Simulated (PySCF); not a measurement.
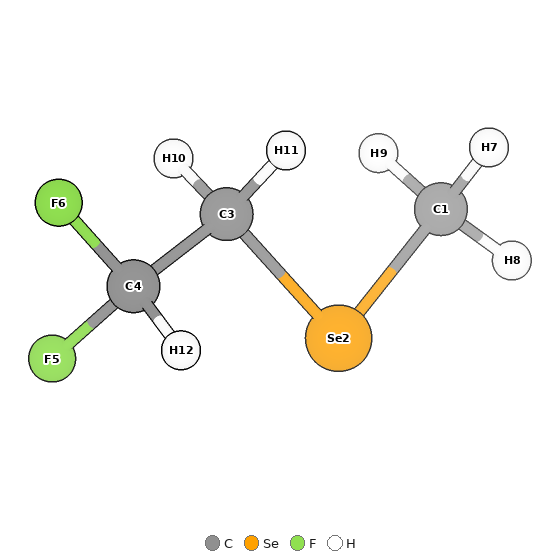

Structure of C₃H₆F₂Se, SMILES C[Se]CC(F)F.

Kohn-Sham orbital energies near the frontier, B3LYP/def2-SVPD with PySCF, at a GFN2-xTB geometry (no frequency check), isolated molecule; empty levels in grey, levels within 0.03 eV side by side.

Where do the frontier orbitals lie?

HOMO at −6.23 eV, LUMO at −0.51 eV, 5.72 eV apart.

On which atoms do HOMO and LUMO mostly sit?

HOMO: Se2 74 %, C1 10 %, C3 9 %. LUMO: Se2 58 %, C1 12 %, C3 12 % (Löwdin shares).

List the levels with the atoms that carry most of them (a dash for levels above zero or within 0.03 eV of another, where shares mean little).

```
orbital  energy (eV)               Löwdin shares
 LUMO+1         0.08                           –
   LUMO        −0.51  Se2 58 %, C1 12 %, C3 12 %
   HOMO        −6.23   Se2 74 %, C1 10 %, C3 9 %
 HOMO−1        −8.91  Se2 57 %, C3 16 %, C1 16 %
 HOMO−2        −9.60   F6 22 %, C3 18 %, F5 17 %
```

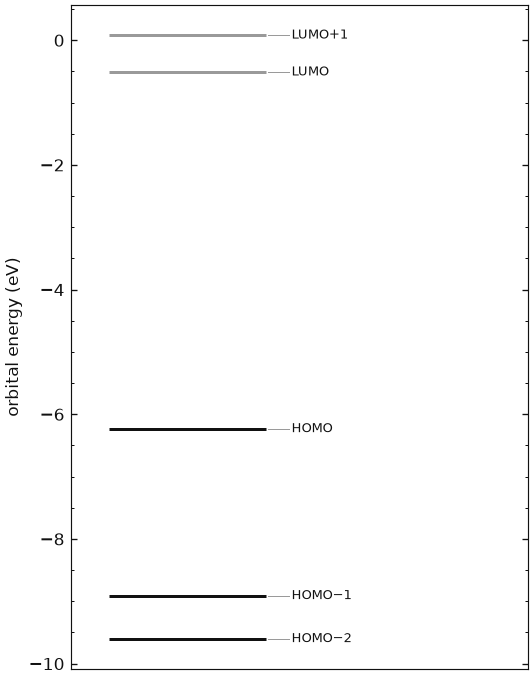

Note: the tight-binding geometry is rougher than a DFT one and adds to the error; spin-orbit coupling is left out, and with Se it can shift these levels and split any degenerate set; one conformer of a flexible molecule; empty levels above zero depend strongly on the basis.

Timing: the TDDFT B3LYP/def2-SVPD run behind this (12 atoms in its input) took 31 s of wall time on one thread (processor not recorded).
